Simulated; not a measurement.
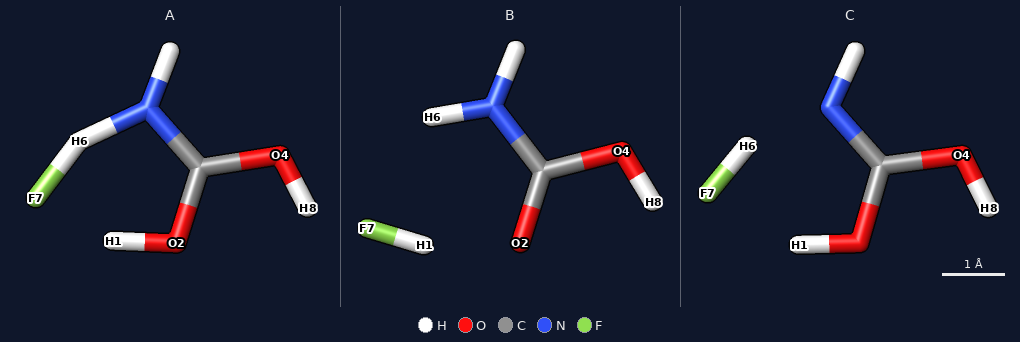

Three geometries of CH₄FNO₂: a saddle point and the two minima that it joins, in shuffled order. Style: stick. Shown face on. Sticks join atoms that are closer than about 1.2 times the sum of their covalent radii (a little more with hydrogen).

Stationary points at PBE0-D4/def2-TZVP, single-point energies with CCSD(T)/CBS, CAM-B3LYP-D4, r2SCAN-D4, B2PLYP (def2-TZVPP where no basis is named). The energies are electronic, without zero-point or thermal terms, and both ends are the minima reached downhill from the saddle, with any fragments still in contact. CCSD(T)/CBS stands for a frozen-core estimate: MP2 correlation extrapolated from def2-TZVPP and def2-QZVPP, CCSD(T) minus MP2 from the smaller set.

Question: Which frame is the transition state, what reaction does it lead through, and what barrier is to be expected?

Answer: Frame A is the saddle point. From C over the saddle to B, bonds form: F–H (1.71 → 1.44 → 0.96 Å), H–N (1.49 → 1.25 → 1.01 Å). Bonds break: H–O (0.99 → 1.04 → 1.58 Å), F–H (1.01 → 1.16 → 2.10 Å). The saddle has one imaginary mode, 753i cm⁻¹. With CCSD(T)/CBS the barrier is 3.1 kcal/mol from C and 18.4 kcal/mol from B, and B lies 15.4 kcal/mol below C.

| level | barrier from C (kcal/mol) | barrier from B (kcal/mol) | B less C (kcal/mol) |
| --- | --- | --- | --- |
| CCSD(T)/CBS | 3.1 | 18.4 | −15.4 |
| CAM-B3LYP-D4 | 1.6 | 17.2 | −15.6 |
| r2SCAN-D4 | 0.6 | 15.2 | −14.7 |
| B2PLYP | 2.3 | 18.2 | −15.9 |

Against CCSD(T)/CBS, B2PLYP comes closest on the barrier from C (−0.8 kcal/mol) and r2SCAN-D4 misses most (−2.5 kcal/mol).

Run times: 12 of the runs behind this (inputs of 9 atoms) needed 1.6 to 60 s of wall time each (median 2.5 s), on 4 threads (processor not recorded). Of these: CAM-B3LYP-D4/def2-TZVPP (3 runs), 1.6 to 1.8 s each; r2SCAN-D4/def2-TZVPP (3 runs), 2 to 2.3 s each; PBE0-D4/def2-TZVP vibrational analysis (3 runs), 58 to 60 s each. The times give a sense of scale, and aren't a controlled comparison. The program was a development build.
